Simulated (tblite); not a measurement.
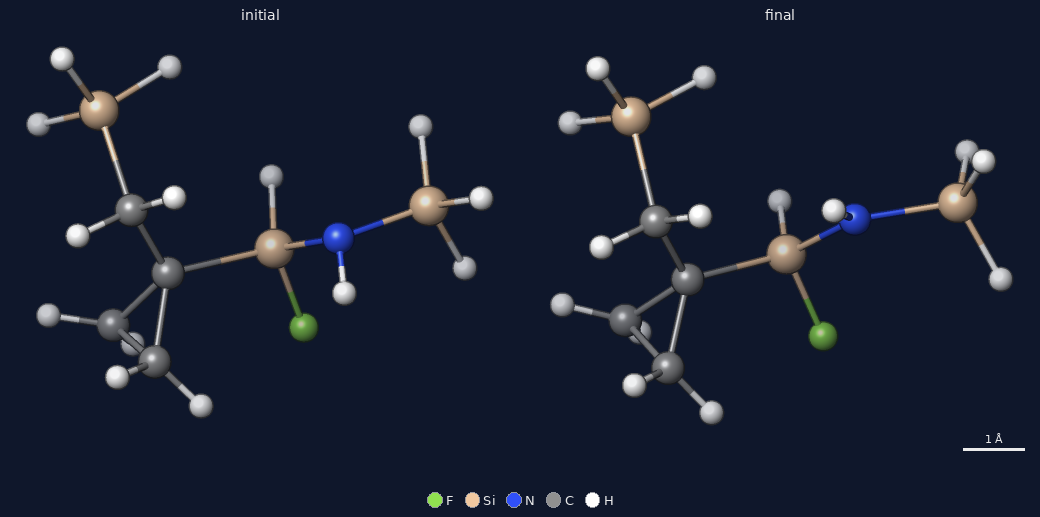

The structure of C₄H₁₄FNSi₃ before (left) and after (right) a relaxation, at one scale.

A ball-and-stick model, seen face on.

Computed with tblite 0.8.0, GFN2-xTB geometry optimisation, gas phase. 

Summarise the run.

Over 171 geometry steps the energy falls by 0.545 eV. An H atom moves most after the best rigid fit: 1.47 Å. By element the largest moves are H 1.47 Å, N 0.44 Å, Si 0.27 Å, C 0.23 Å, F 0.15 Å. Among the contacts that change: Si–Si 2.755 → 3.096 Å, C–Si 1.948 → 1.879 Å, N–Si 1.689 → 1.736 Å, H–Si 1.490 → 1.467 Å. Among the angles between lasting bonds that change: Si–N–Si 108.5° → 127.4°, F–Si–H 112.0° → 102.3°, Si–N–H 107.4° → 116.4°. Among other motions, torsion angles change about C–Si by about 20°.

Run time: the GFN2-xTB geometry optimisation behind this (23 atoms in its input) needed 3.2 s of wall time on one thread of Arm Neoverse N1, with a peak memory of 0.18 GiB. The host was shared with other jobs, which can slow a run.
